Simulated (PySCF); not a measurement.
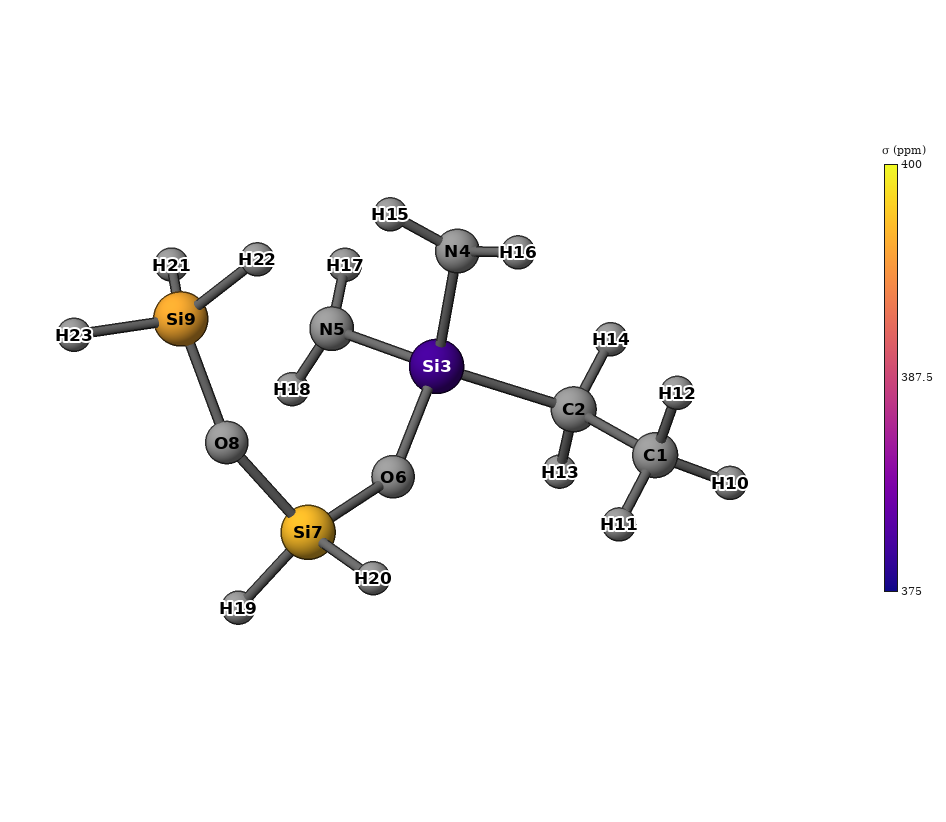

Atoms are coloured by their isotropic NMR shieldings (Si only, the others grey). The computed structure is the end point of a GFN2-xTB optimisation. No frequency run is at hand to confirm it as a minimum. Level of theory: GIAO PBE0/pcSseg-1 NMR shielding, non-relativistic, gas phase (PySCF 2.14.0).

List the isotropic NMR shieldings of the Si atoms.

```tsv
atom	σ (ppm)
Si3	378.0
Si7	396.6
Si9	395.4
```

The geometry is semi-empirical. Around Si such bond lengths and angles can be off by a tenth of an ångström or more and by several degrees, and values that hang on the shape move with them.

Time and hardware: the PBE0/pcSseg-1 NMR shielding run behind this (23 atoms in its input) took 2.3 min of wall time on one thread of Arm Neoverse N1, with a peak memory of 1.1 GiB. The host was shared with other jobs.
